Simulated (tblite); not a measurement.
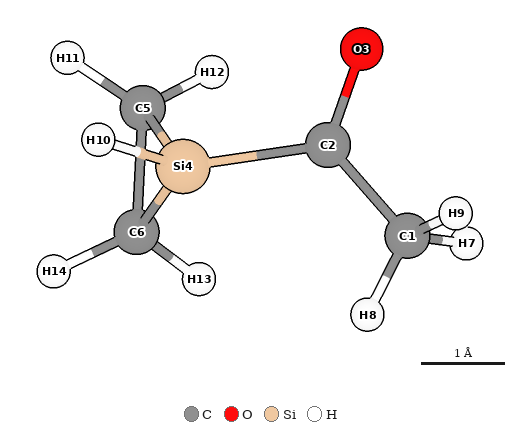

**Figure 1.** The input geometry (ball-and-stick view, seen at a tilt; atoms are numbered from 1 in the order of the input).

**C4H8OSi: geometry relaxation (part 1 of 4)**

System: C4H8OSi, SMILES CC(=O)[SiH]1CC1.
Method: GFN2-xTB geometry optimisation, gas phase (tblite 0.8.0).

It belongs to a series of runs on one base structure; here: H on Si replaced by COCH3.

## Input file
```
{"job": {"kind": "relax", "xc": "GFN2-xTB", "basis": "xTB"}, "charge": 0, "multiplicity": 1}
C      2.267700    -0.321000    -0.091000
C      1.207100     0.443400     0.634100
O      1.449700     1.604000     0.978500
Si    -0.414600    -0.242700     1.087900
C     -1.826500     0.752500     0.398300
C     -1.705400    -0.634900    -0.177500
H      2.370000     0.096000    -1.114200
H      2.095900    -1.405500    -0.106700
H      3.237500    -0.173600     0.423500
H     -0.674900    -0.619400     2.517500
H     -2.637700     1.005600     1.094100
H     -1.535900     1.608300    -0.271200
H     -1.370300    -0.715300    -1.231800
H     -2.463300    -1.397900     0.116400
```

The first line tells a small driver script what to run in tblite; the rest is the geometry in Å.

Machine: 1 CPU thread, shared host.

Run as:
```bash
OMP_NUM_THREADS=1 python <driver script> task.json out
```

## The program's output
```
step      E/eV     max force
  0    -498.62558    3.091
  1    -498.82780    2.454
  2    -498.87659    1.129
  3    -498.90627    0.499
  4    -498.94096    0.442
  5    -498.97297    0.620
  6    -498.99207    0.364
  7    -499.00172    0.223
  8    -499.01019    0.266
  9    -499.01877    0.342
 10    -499.02698    0.283
 11    -499.03371    0.225
 12    -499.03838    0.183
 13    -499.04183    0.154
 14    -499.04565    0.171
 15    -499.05039    0.195
 16    -499.05501    0.180
 17    -499.05821    0.171
 18    -499.06043    0.119
 19    -499.06263    0.137
 20    -499.06524    0.154
 21    -499.06799    0.151
 22    -499.07022    0.107
 23    -499.07193    0.107
 24    -499.07371    0.123
 25    -499.07593    0.142
 26    -499.07825    0.141
 27    -499.08014    0.112
 28    -499.08159    0.104
 29    -499.08296    0.100
 30    -499.08431    0.108
 31    -499.08562    0.107
 32    -499.08688    0.103
 33    -499.08816    0.098
 34    -499.08955    0.118
 35    -499.09116    0.145
 36    -499.09303    0.150
 37    -499.09503    0.120
 38    -499.09692    0.162
 39    -499.09847    0.127
 40    -499.09971    0.099
 41    -499.10107    0.132
 42    -499.10287    0.163
 43    -499.10483    0.202
 44    -499.10636    0.119
 45    -499.10710    0.118
 46    -499.10764    0.122
 47    -499.10801    0.092
 48    -499.10885    0.065
 49    -499.10943    0.084
 50    -499.11089    0.122
 51    -499.11234    0.133
 52    -499.11388    0.098
 53    -499.11506    0.099
 54    -499.11642    0.111
 55    -499.11800    0.119
 56    -499.11954    0.112
 57    -499.12077    0.127
 58    -499.12217    0.110
 59    -499.12417    0.159
 60    -499.13019    0.315
 61    -499.13588    0.306
 62    -499.13820    0.337
 63    -499.14395    0.203
 64    -499.14651    0.129
 65    -499.14984    0.130
 66    -499.15306    0.206
 67    -499.15726    0.185
 68    -499.16042    0.198
 69    -499.16406    0.178
 70    -499.16812    0.178
 71    -499.17264    0.162
 72    -499.17663    0.181
 73    -499.18094    0.237
 74    -499.18265    0.217
 75    -499.18490    0.141
 76    -499.18610    0.191
 77    -499.18746    0.137
 78    -499.18905    0.127
 79    -499.19077    0.106
 80    -499.19352    0.110
 81    -499.19725    0.151
 82    -499.20049    0.163
 83    -499.20486    0.179
 84    -499.20541    0.582
 85    -499.21220    0.283
 86    -499.21653    0.161
 87    -499.22219    0.730
 88    -499.23161    0.272
 89    -499.23831    0.182
 90    -499.23962    0.745
 91    -499.25181    0.156
 92    -499.25718    0.178
 93    -499.26461    0.228
 94    -499.26928    0.137
 95    -499.27137    0.113
 96    -499.27380    0.104
 97    -499.27420    0.369
 98    -499.27527    0.171
 99    -499.27598    0.122
100    -499.27685    0.105
101    -499.27813    0.126
102    -499.27899    0.145
103    -499.27995    0.086
104    -499.28063    0.085
105    -499.28122    0.067
106    -499.28164    0.069
107    -499.28196    0.044
108    -499.28215    0.029
109    -499.28230    0.028
110    -499.28241    0.034
111    -499.28249    0.031
112    -499.28257    0.024
113    -499.28265    0.022
114    -499.28272    0.020
115    -499.28276    0.021
116    -499.28281    0.028
117    -499.28287    0.029
118    -499.28294    0.026
119    -499.28301    0.017
120    -499.28306    0.015
121    -499.28310    0.017
122    -499.28313    0.018
123    -499.28318    0.017
124    -499.28324    0.017
125    -499.28332    0.020
126    -499.28344    0.027
127    -499.28357    0.026
128    -499.28369    0.026
129    -499.28378    0.021
130    -499.28384    0.014
131    -499.28390    0.015
132    -499.28395    0.018
133    -499.28398    0.021
134    -499.28401    0.024
135    -499.28404    0.025
136    -499.28412    0.030
137    -499.28428    0.041
138    -499.28472    0.088
139    -499.28496    0.181
140    -499.28627    0.099
141    -499.28858    0.094
142    -499.26898    0.806
143    -499.29015    0.142
144    -499.29121    0.084
145    -499.29229    0.057
146    -499.29111    0.362
147    -499.29363    0.074
148    -499.29422    0.101
149    -499.29351    0.370
150    -499.29643    0.114
151    -499.29747    0.110
152    -499.29863    0.347
153    -499.30127    0.034
154    -499.30242    0.064
155    -499.29934    0.425
156    -499.30377    0.041
157    -499.30436    0.048
158    -499.30431    0.230
159    -499.30534    0.050
160    -499.30565    0.057
161    -499.30620    0.155
162    -499.30675    0.069
163    -499.30731    0.038
164    -499.30854    0.081
165    -499.30923    0.099
166    -499.30969    0.092
167    -499.30990    0.085
168    -499.31021    0.060
169    -499.31039    0.042
170    -499.31072    0.023
171    -499.31085    0.048
172    -499.31098    0.047
173    -499.31109    0.030
174    -499.31118    0.017
175    -499.31123    0.013
176    -499.31128    0.013
177    -499.31131    0.009
```

## Trajectory as extended XYZ (Å, eV, eV/Å), 56 of the 178 frames kept, from step=0 to step=177
```
14
Properties=species:S:1:pos:R:3:forces:R:3 step=0 energy=-498.62558
C     2.2677   -0.3210   -0.0910    0.8030  -0.3910  -0.1830
C     1.2071    0.4434    0.6341    2.2950   2.0700   0.0500
O     1.4497    1.6040    0.9785   -0.3000  -1.1340  -0.2950
Si   -0.4146   -0.2427    1.0879   -1.2860  -0.8290   2.1870
C    -1.8265    0.7525    0.3983   -0.0800   1.9230  -0.0410
C    -1.7054   -0.6349   -0.1775   -0.5600  -1.5530  -0.9700
H     2.3700    0.0960   -1.1142   -0.0650  -0.3900   0.5560
H     2.0959   -1.4055   -0.1067   -0.2080   0.4050  -0.2340
H     3.2375   -0.1736    0.4235   -0.4080   0.1510  -0.3220
H    -0.6749   -0.6194    2.5175    0.3830   0.0400  -0.7570
H    -2.6377    1.0056    1.0941    0.1630  -0.2210  -0.7770
H    -1.5359    1.6083   -0.2712   -0.6790  -0.9360   0.6090
H    -1.3703   -0.7153   -1.2318   -0.5960   0.0260   0.7200
H    -2.4633   -1.3979    0.1164    0.5380   0.8390  -0.5430
14
Properties=species:S:1:pos:R:3:forces:R:3 step=3 energy=-498.90627
C     2.2922   -0.3295   -0.0962    0.0150   0.0270   0.1300
C     1.2480    0.4609    0.6366    0.0800   0.3480   0.3480
O     1.4541    1.6098    0.9785    0.1210  -0.2810  -0.1540
Si   -0.4462   -0.2547    1.1326    0.2680   0.1570   0.1700
C    -1.8201    0.7757    0.4013    0.0090  -0.0510   0.0820
C    -1.7095   -0.6534   -0.1861    0.0690   0.0520   0.1070
H     2.3697    0.0819   -1.1003    0.0610  -0.1470  -0.0560
H     2.0862   -1.3945   -0.1156   -0.1630   0.0310  -0.1380
H     3.2342   -0.1682    0.4140    0.2900   0.0700  -0.0640
H    -0.6627   -0.6238    2.5064    0.1540  -0.2240   0.2300
H    -2.6410    1.0008    1.0673   -0.2370  -0.0470  -0.3960
H    -1.5575    1.5892   -0.2609   -0.2590  -0.0720  -0.0340
H    -1.3897   -0.7169   -1.2175   -0.2350  -0.0430   0.0340
H    -2.4585   -1.3778    0.0978   -0.1730   0.1800  -0.2570
14
Properties=species:S:1:pos:R:3:forces:R:3 step=6 energy=-498.99207
C     2.3081   -0.3285   -0.0816   -0.0730   0.0270   0.0290
C     1.2727    0.4720    0.6732    0.1190  -0.2080  -0.1940
O     1.4863    1.6222    0.9709    0.1660   0.2950   0.1330
Si   -0.4327   -0.2356    1.1695    0.0260   0.0120   0.0790
C    -1.8125    0.7676    0.4152   -0.2160   0.2680  -0.0710
C    -1.6928   -0.6477   -0.1659   -0.0280  -0.2730  -0.1030
H     2.3779    0.0542   -1.0992   -0.0170   0.0790   0.0190
H     2.0584   -1.3838   -0.1369    0.0570  -0.0020   0.1420
H     3.2731   -0.1590    0.3972   -0.0100  -0.1580  -0.0980
H    -0.6319   -0.6621    2.5384    0.1370  -0.1370   0.0490
H    -2.6867    0.9916    1.0000   -0.2660  -0.0870   0.0170
H    -1.6030    1.5762   -0.2675    0.0540   0.0370  -0.0940
H    -1.4298   -0.7227   -1.2109    0.1240   0.0850  -0.0340
H    -2.4876   -1.3450    0.0553   -0.0720   0.0640   0.1260
14
Properties=species:S:1:pos:R:3:forces:R:3 step=10 energy=-499.02698
C     2.3101   -0.3284   -0.0790    0.0000  -0.0280  -0.0200
C     1.2932    0.4858    0.6760   -0.1120   0.1930   0.1260
O     1.5273    1.6369    0.9812    0.0350  -0.2020  -0.0100
Si   -0.4387   -0.2116    1.1858   -0.1120   0.1490  -0.0850
C    -1.8410    0.7777    0.4098    0.0040  -0.1880  -0.0150
C    -1.6875   -0.6594   -0.1622   -0.0500   0.2720   0.0580
H     2.3760    0.0579   -1.0954   -0.0560   0.0080  -0.0220
H     2.0557   -1.3818   -0.1171   -0.0310  -0.0360   0.0440
H     3.2899   -0.1860    0.3731    0.0230  -0.0350   0.0160
H    -0.5875   -0.7040    2.5532    0.1210  -0.0010  -0.1940
H    -2.7501    0.9709    0.9672    0.0660  -0.0200  -0.1210
H    -1.6150    1.5779   -0.2858   -0.0660  -0.0540   0.0930
H    -1.4209   -0.7124   -1.2113    0.0580  -0.0380   0.1030
H    -2.5120   -1.3238    0.0623    0.1210  -0.0200   0.0270
14
Properties=species:S:1:pos:R:3:forces:R:3 step=13 energy=-499.04183
C     2.3073   -0.3308   -0.0784   -0.0610  -0.0050   0.0690
C     1.2919    0.4974    0.6813    0.0550  -0.1400  -0.0350
O     1.5535    1.6366    0.9924    0.0180   0.0930   0.0850
Si   -0.4495   -0.1850    1.1852    0.1270   0.0300  -0.0250
C    -1.8600    0.7745    0.4036   -0.0140   0.1390   0.0300
C    -1.6920   -0.6459   -0.1596    0.0440  -0.0980  -0.0210
H     2.3664    0.0616   -1.0947   -0.0720  -0.0860   0.0280
H     2.0520   -1.3851   -0.0999   -0.0860   0.0030  -0.0440
H     3.2960   -0.2051    0.3629   -0.0510   0.0520   0.0270
H    -0.5512   -0.7238    2.5345    0.0570   0.0110  -0.1080
H    -2.7763    0.9587    0.9426   -0.0460   0.0460  -0.0040
H    -1.6259    1.5746   -0.2847   -0.0730   0.0570   0.0140
H    -1.4057   -0.7104   -1.2003   -0.0010  -0.0420   0.0060
H    -2.5072   -1.3175    0.0730    0.1020  -0.0610  -0.0210
14
Properties=species:S:1:pos:R:3:forces:R:3 step=16 energy=-499.05501
C     2.2971   -0.3369   -0.0678    0.0350  -0.0400  -0.0480
C     1.3005    0.5030    0.6898    0.0690   0.1500   0.0120
O     1.5818    1.6365    1.0155    0.0260  -0.0370   0.0410
Si   -0.4429   -0.1493    1.1755   -0.0360  -0.0410  -0.0320
C    -1.8774    0.7840    0.4041   -0.0050  -0.0210  -0.0300
C    -1.6842   -0.6385   -0.1551    0.1190  -0.0500  -0.0020
H     2.3419    0.0466   -1.0884   -0.0430  -0.0540   0.0160
H     2.0288   -1.3881   -0.0918   -0.0610  -0.0020   0.0210
H     3.2930   -0.2129    0.3587   -0.0630   0.0140   0.0080
H    -0.5021   -0.7420    2.4947    0.0060  -0.0240   0.0940
H    -2.8096    0.9561    0.9151   -0.0530   0.0290   0.1310
H    -1.6537    1.5843   -0.2815   -0.0110   0.1430  -0.1090
H    -1.3919   -0.7179   -1.1894    0.0010   0.0260  -0.1410
H    -2.4819   -1.3255    0.0786    0.0170  -0.0930   0.0410
14
Properties=species:S:1:pos:R:3:forces:R:3 step=19 energy=-499.06263
C     2.2902   -0.3427   -0.0654   -0.0470   0.0360   0.0110
C     1.3072    0.5138    0.6925   -0.0540   0.0140   0.0320
O     1.6009    1.6376    1.0354    0.0910   0.0190   0.0200
Si   -0.4409   -0.1346    1.1666   -0.0290   0.0220   0.0560
C    -1.8886    0.7903    0.3981    0.0030  -0.0450  -0.0520
C    -1.6720   -0.6403   -0.1584   -0.0440   0.0550  -0.0700
H     2.3229    0.0334   -1.0864    0.0020  -0.0250  -0.0640
H     2.0096   -1.3910   -0.0834   -0.0390   0.0150   0.0540
H     3.2837   -0.2158    0.3593    0.0300  -0.0260  -0.0160
H    -0.4769   -0.7506    2.4797   -0.0120   0.0100   0.0530
H    -2.8246    0.9581    0.9175    0.1310  -0.0400  -0.0010
H    -1.6702    1.6019   -0.2876   -0.0670  -0.0780   0.0240
H    -1.3833   -0.7189   -1.1973   -0.0530   0.0330  -0.0260
H    -2.4587   -1.3415    0.0874    0.0880   0.0100  -0.0230
14
Properties=species:S:1:pos:R:3:forces:R:3 step=23 energy=-499.07193
C     2.2733   -0.3427   -0.0616   -0.0140   0.0000  -0.0100
C     1.3111    0.5339    0.7041    0.0500  -0.0070  -0.0060
O     1.6442    1.6410    1.0648   -0.0130  -0.0160   0.0220
Si   -0.4428   -0.1124    1.1681    0.0670   0.0180  -0.0370
C    -1.8977    0.7877    0.3842    0.0340   0.0100   0.0700
C    -1.6588   -0.6331   -0.1740    0.0590  -0.0230   0.0370
H     2.2997    0.0078   -1.0940   -0.0130   0.0020   0.0310
H     1.9745   -1.3872   -0.0600   -0.0140   0.0300   0.0640
H     3.2750   -0.2250    0.3524   -0.0390  -0.0340  -0.0660
H    -0.4513   -0.7572    2.4751   -0.0560   0.0730  -0.0550
H    -2.8193    0.9494    0.9224   -0.0520  -0.0780   0.0290
H    -1.7065    1.6077   -0.2953    0.0180  -0.0390  -0.0410
H    -1.3880   -0.7108   -1.2176    0.0000   0.0490  -0.0010
H    -2.4141   -1.3596    0.0891   -0.0270   0.0130  -0.0370
14
Properties=species:S:1:pos:R:3:forces:R:3 step=26 energy=-499.07825
C     2.2561   -0.3423   -0.0588    0.0920  -0.0680  -0.0370
C     1.3226    0.5481    0.7136    0.0440   0.1310   0.0300
O     1.6803    1.6416    1.0932   -0.0200  -0.0220   0.0120
Si   -0.4314   -0.0865    1.1630   -0.0170  -0.0360  -0.0810
C    -1.9016    0.7870    0.3864   -0.0310  -0.0660  -0.0130
C    -1.6408   -0.6285   -0.1790    0.0470  -0.0010   0.0390
H     2.2776   -0.0106   -1.0957   -0.0680   0.0070  -0.0190
H     1.9433   -1.3793   -0.0265   -0.0520  -0.0690  -0.0070
H     3.2654   -0.2420    0.3318    0.0800   0.0190   0.0040
H    -0.4381   -0.7495    2.4572   -0.0610   0.0490   0.0190
H    -2.8265    0.9233    0.9248   -0.0530  -0.0290   0.0480
H    -1.7339    1.5993   -0.3061    0.0220   0.0460  -0.0140
H    -1.3900   -0.6938   -1.2285    0.0560   0.0510   0.0140
H    -2.3836   -1.3673    0.0825   -0.0390  -0.0110   0.0030
14
Properties=species:S:1:pos:R:3:forces:R:3 step=29 energy=-499.08296
C     2.2517   -0.3470   -0.0594    0.0060   0.0280   0.0470
C     1.3352    0.5637    0.7192    0.0060  -0.0850  -0.0200
O     1.7038    1.6449    1.1160    0.0510   0.0410   0.0030
Si   -0.4222   -0.0743    1.1516    0.0000   0.0190   0.0300
C    -1.9079    0.7818    0.3859   -0.0340   0.0050  -0.0280
C    -1.6264   -0.6286   -0.1822   -0.0810  -0.0020  -0.0480
H     2.2539   -0.0226   -1.0996   -0.0530  -0.0430   0.0080
H     1.9173   -1.3793   -0.0024    0.0220   0.0260  -0.0490
H     3.2676   -0.2530    0.3160    0.0680  -0.0010  -0.0220
H    -0.4433   -0.7327    2.4481   -0.0430   0.0390   0.0230
H    -2.8316    0.8995    0.9358    0.0310   0.0040  -0.0330
H    -1.7494    1.5946   -0.3130   -0.0480  -0.0110   0.0870
H    -1.3841   -0.6736   -1.2350    0.0610  -0.0050   0.0220
H    -2.3652   -1.3738    0.0770    0.0140  -0.0140  -0.0200
14
Properties=species:S:1:pos:R:3:forces:R:3 step=32 energy=-499.08688
C     2.2554   -0.3488   -0.0554   -0.0240   0.0150  -0.0110
C     1.3469    0.5689    0.7237    0.0010  -0.0180   0.0370
O     1.7217    1.6467    1.1273    0.0150  -0.0700  -0.0320
Si   -0.4177   -0.0667    1.1458   -0.0270   0.0260   0.0250
C    -1.9142    0.7747    0.3845    0.0150   0.0310   0.0390
C    -1.6251   -0.6279   -0.1872    0.0360  -0.0010   0.0040
H     2.2302   -0.0365   -1.1000    0.0100  -0.0040   0.0310
H     1.9047   -1.3768    0.0033    0.0980   0.0270   0.0160
H     3.2814   -0.2579    0.3016   -0.0580  -0.0230  -0.0680
H    -0.4596   -0.7116    2.4483   -0.0200   0.0290   0.0200
H    -2.8325    0.8843    0.9402   -0.0400   0.0050   0.0130
H    -1.7651    1.5924   -0.3056   -0.0390   0.0550  -0.0050
H    -1.3705   -0.6607   -1.2360    0.0340  -0.0390  -0.0340
H    -2.3562   -1.3806    0.0673    0.0010  -0.0340  -0.0340
```

The GFN2-xTB geometry optimisation behind this (14 atoms in its input) took 0.79 s of wall time on one thread of Arm Neoverse V2, with a peak memory of 0.18 GiB. The machine was shared, so the time is rough.
